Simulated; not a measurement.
Single-point calculation, with input and output: Be2B3

The run: single-point calculation of Be2B3 (10 atoms in the cell). Method and program: DFT PBE, scalar-relativistic, plane waves, PAW, no spin polarisation.

The structure was made by swapping elements on the sites of another compound; it need not be a known phase. It belongs to a series of runs on one base structure; here: the structure that the rattled corundum type (R-3c, No. 167) fell into. Figures and captions count atoms from 1; the log counts them from 0 in places.

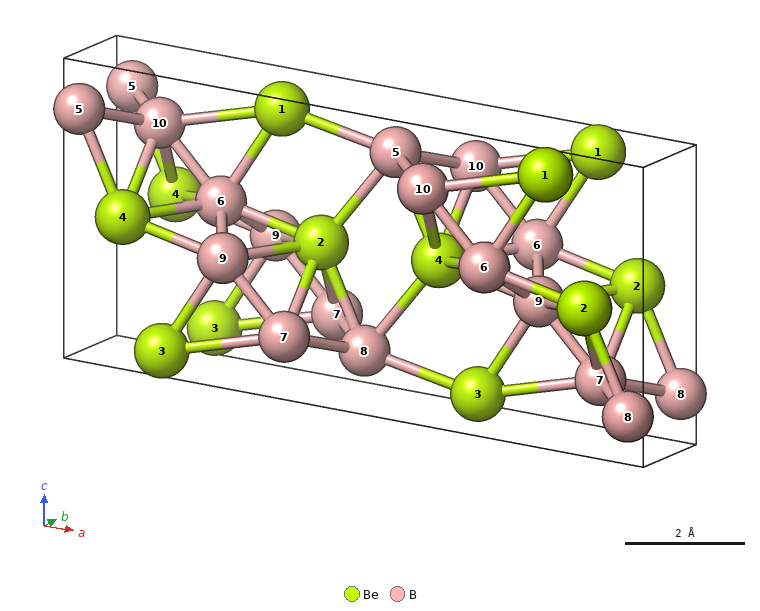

Figure 1. The structure as given in the input (ball-and-stick view of the cell 2 times as large as that of the calculation, set on its symmetry axes, seen slightly off an axis; atoms are numbered from 1 in the order of the input).

**Results in brief**

| quantity | value |
| --- | --- |
| outcome | converged |
| space group (tolerance 0.01 Å) | C2/m (12) |
| electrons treated | 26 |
| free energy | −1306.3040 eV |
| Fermi energy | 7.993 eV |
| gap on the k-point mesh | none (metallic) |
| pressure | −0.06 GPa |
| largest force (length of the vector) | 0.084 eV/Å |
| hardware | 1 thread of Intel Xeon (Granite Rapids), 192 GiB of memory available, shared host |
| wall time | 2.4 s |
| peak memory | 0.4 GiB |

**The input**
```yaml
crystal:
  lattice:
    - [5.1605861361, -1.4874184671, 0.0]
    - [5.1605861361, 1.4874184671, 0.0]
    - [-0.7107245726, 0.0, 5.0409868964]
  atoms:
    - { symbol: Be, position: [0.830937092, 0.830937092, 0.913878182] }
    - { symbol: Be, position: [0.8983429403, 0.8983429403, 0.4927464282] }
    - { symbol: Be, position: [0.169062908, 0.169062908, 0.086121818] }
    - { symbol: Be, position: [0.1016570597, 0.1016570597, 0.5072535718] }
    - { symbol: B, position: [0.0268161624, 0.0268161624, 0.8407381381] }
    - { symbol: B, position: [0.7255786743, 0.7255786743, 0.5667239595] }
    - { symbol: B, position: [0.3802665982, 0.3802665982, 0.209550792] }
    - { symbol: B, position: [0.9731838376, 0.9731838376, 0.1592618619] }
    - { symbol: B, position: [0.2744213257, 0.2744213257, 0.4332760405] }
    - { symbol: B, position: [0.6197334018, 0.6197334018, 0.790449208] }
basis:
  ecutwfc: 420
kpoints:
  mp_grid: { grid: [6, 6, 4] }
hamiltonian:
  xc: pbe
scf:
  occupations: { method: gaussian, width: 0.1 }
  lower_state_search: "off"
output:
  forces: true
  stress: true
  eigenvalues: true
```

Command:
```bash
dft run input.yaml --threads 1 --pin off --max-ram 2560MiB --backend cpu --events-out ev --progress --plain --runs-dir out
```

**The program's output**
```
Engine: dft, x86_64-unknown-linux-gnu
Pseudopotentials: kind: paw
Pseudopotential: Be, paw, valence charge 2, recommended cutoff 420 eV (normal), Be.paw
Pseudopotential: B, paw, valence charge 3, recommended cutoff 420 eV (normal), B.paw
Functional definition: PBE
  parameter kappa = 0.804
  parameter beta = 0.06672455060314922
  exchange = pbe_x(kappa = kappa, mu = beta*pi^2/3)
  correlation = pbe_c(beta = beta)
Crystal: 10 atoms, lattice volume = 77.389 Å³
Basis set: ecut = 420 eV, 1497 PW (Γ), exchange–correlation on 72×72×72 points (8 copies of the dense FFT grid, shifted against one another)
Bands: 23, of which v1, the nominal top of the filled ones, is band 13 counted from 1 (12 counted from 0)
Symmetry: 4 space group operations
Space group: C2/m (ITA 12), of the structure as read, at distance tolerance 4.3e-5 Å
k-points: 47 of 144
Non-local potential: Be, projectors of the file, l = 0: 2, l = 1: 2, l = 2: 1
Non-local potential: B, projectors of the file, l = 0: 2, l = 1: 2, l = 2: 1
PAW form: soft (Blöchl's): semilocal exchange-correlation on the pseudo side does not see the compensation charge
PAW one-centre angular grid: Be, 110 points (default); XC on 64 Gauss nodes
PAW one-centre angular grid: B, 110 points (default); XC on 64 Gauss nodes
Initial density: superposition of atomic densities (neutral atoms: chi_scale 0, normalization atom), corrected by the library's trained network
Initial wavefunctions: pseudopotential atomic-orbital guess
Functional: x = pbe(κ = 0.804, μ = 0.2195149727645171), c = pbe(β = 0.06672455060314922)
SCF iter   1: F=—  HF=-1306.311315 eV  |F-HF|=—  |Δ(HF+E_count)|=         —  Δρ=6.16e-3  dr2=3.92e-2  ethr=1.77e-3  ⟨swp⟩=6.6  Hψ=6498  notcnv=0  defer=51
preconditioner: auto → Kerker (q_TF=auto, 2.275 Å⁻¹)  [metal: Δε(μ)=0.040 eV  Ē_g=11.131 eV  σ=0.100 eV  W_gap=0.22  n_scr=12 (ndim 8)  ℏωp=21.5 eV  f_vac=0.000  D(μ)=0.73/eV (n_scr^D=4)]
SCF iter   2: F=—  HF=-1306.306319 eV  |F-HF|=—  |Δ(HF+E_count)|=   5.00e-3  Δρ=3.45e-3  dr2=1.07e-2  ethr=1.51e-4  ⟨swp⟩=1.0  Hψ=1458  notcnv=0  defer=70
SCF iter   3: F=—  HF=-1306.304077 eV  |F-HF|=—  |Δ(HF+E_count)|=   2.24e-3  Δρ=5.90e-4  dr2=5.09e-4  ethr=4.10e-5  ⟨swp⟩=2.3  Hψ=1376  notcnv=0  defer=70
SCF iter   4: F=—  HF=-1306.303992 eV  |F-HF|=—  |Δ(HF+E_count)|=   8.53e-5  Δρ=1.77e-4  dr2=3.88e-5  ethr=1.96e-6  ⟨swp⟩=2.2  Hψ=1390  notcnv=0  defer=70
SCF iter   5: F=—  HF=-1306.303959 eV  |F-HF|=—  |Δ(HF+E_count)|=   3.34e-5  Δρ=3.53e-5  dr2=1.27e-6  ethr=1.49e-7  ⟨swp⟩=2.6  Hψ=1444  notcnv=0  defer=70
SCF iter   6: F=-1306.303959 eV  HF=-1306.303959 eV  |F-HF|=1.13e-8  |Δ(HF+E_count)|=   2.56e-7  Δρ=8.44e-6  dr2=5.43e-8  ethr=3.85e-10  ⟨swp⟩=9.4  Hψ=5746  notcnv=0
SCF 1 converged in 6 iterations: F = -1306.303959 eV  dr2 = 5.43e-8
  greatest PAW one-centre occupation: 0.548 electrons in one spin orbital (limit 2), on the B atom at site 8 (counted from 0), in its partial waves of l = 0
SCF converged after 6 iterations
Free energy (F): -1306.303959 eV
Harris-Foulkes:  -1306.303959 eV  (|F-HF|=1.13e-8)
Internal energy: -1306.300334 eV  (E = F + TS)
E sigma→0 (E₀):  -1306.302146 eV
Entropy (-TS):   -0.003625 eV (-0.362 meV/atom)
Fermi energy:    7.992757 eV
--- Per-component energies (eV) ---
  E_band       = 62.202338
  E_kinetic    = 379.980462
  E_local      = -191.778418  (includes V_loc(G=0)·N_el)
  E_nonlocal   = 86.942309
  E_hartree    = 60.996656
  E_xc         = -272.630413
  E_vxc        = -312.990356  (∫ρ·V_xc dr)
  E_paw        = -710.128922  (= ΣΔE_a)
  E_vpaw       = -21.945520  (= ΣTr[D̂ρ^β])
  E_aug_tail   = -0.000021  (compensation charges beyond the density's cutoff)
  E_ewald      = -659.681988
  E_smearing   = -0.003625  (= −TS)
  E_closure    = 0.000000  (closes the sum)
  Σ components = -1306.303959   (vs F -1306.303959, Δ=0.00e0)
--- Forces (eV/Å), atoms counted from 1 ---
  atom   1  Be     0.00046287     0.00000000     0.02694931
  atom   2  Be     0.01945363     0.00000000    -0.01846488
  atom   3  Be    -0.00046287    -0.00000000    -0.02694931
  atom   4  Be    -0.01945363     0.00000000     0.01846488
  atom   5  B      0.07160831    -0.00000000    -0.02258026
  atom   6  B      0.06515869    -0.00000000    -0.05288262
  atom   7  B      0.06787273     0.00000000    -0.04638457
  atom   8  B     -0.07160831     0.00000000     0.02258026
  atom   9  B     -0.06515869     0.00000000     0.05288262
  atom  10  B     -0.06787273    -0.00000000     0.04638457
  max |Σ_I F_I| component: 2.08e-17 eV/Å
--- Stress (GPa, compression-positive) ---
       -0.007474      -0.000000      -0.054897
       -0.000000      -0.242550      -0.000000
       -0.054901      -0.000000       0.068638
  P = ⅓ Tr σ = -0.0605 GPa (-0.605 kbar)
--- Band table (eV; the first three rows and the last of 47) ---
  k-point 0: bands = ["-5.5373", "-2.6963", "-2.4266", "1.2393", "1.3410", "1.5263", "2.2235", "4.1187", "5.2487", "6.3472", "6.4338", "8.1580", "8.7865", "11.4352", "12.5424", "12.6785", "13.0404", "13.2580", "14.6923", "14.7594", "15.2717", "15.6630", "16.2909"]
  k-point 1: bands = ["-5.3164", "-3.5294", "-1.8187", "0.2269", "1.0112", "2.5669", "3.2345", "3.7913", "5.3327", "6.5426", "7.5010", "7.5192", "8.1947", "10.3391", "12.4368", "12.9287", "13.1050", "13.3880", "14.1176", "14.1720", "15.0781", "15.3130", "16.3692"]
  k-point 2: bands = ["-4.8860", "-4.2672", "-1.2565", "-0.6433", "1.5606", "1.7231", "4.2054", "5.4224", "5.7085", "5.9399", "6.9708", "7.2101", "7.4434", "11.0432", "11.8341", "12.4018", "12.9365", "13.0170", "14.0061", "14.1724", "15.1626", "15.3698", "16.1824"]
  k-point 46: bands = ["-4.5507", "-3.7518", "-3.3254", "-0.6070", "2.4434", "2.8795", "4.8009", "5.2049", "5.5083", "6.3009", "6.4508", "7.6863", "8.7665", "9.0232", "10.4949", "10.7867", "12.7778", "13.2072", "13.6044", "13.8001", "14.9437", "15.8233", "15.8896"]
```

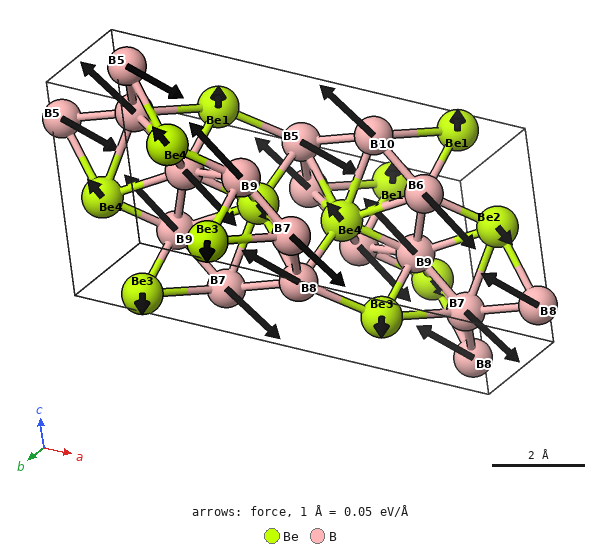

Figure 2. Forces on the atoms as black arrows (ball-and-stick view of the cell 2 times as large as that of the calculation, set on its symmetry axes, seen at an oblique angle; atoms are numbered from 1 in the order of the input). The largest act on B6, B7, B9, B10 (0.08 eV/Å); B5, B8 (0.08 eV/Å); all 4 Be atoms (0.03 eV/Å). The geometry is not a stationary point of this energy.

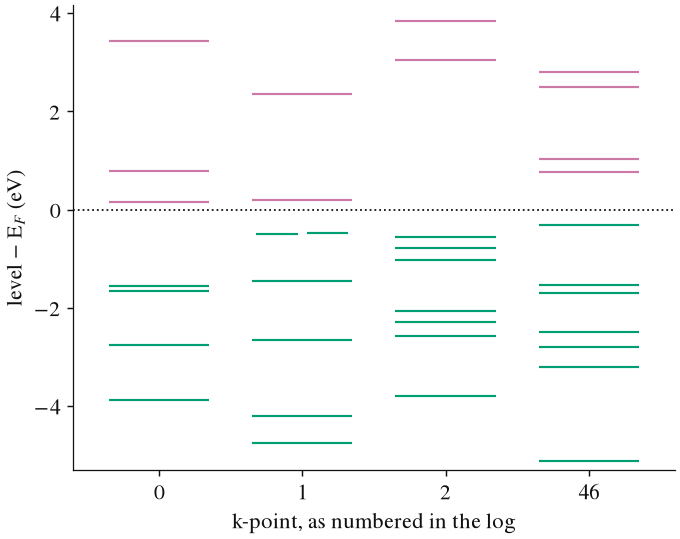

Figure 3. Kohn–Sham levels near the Fermi level (dotted) at the few k-points that the log prints; levels within 0.02 eV of each other stand side by side. The system is metallic on the full mesh.
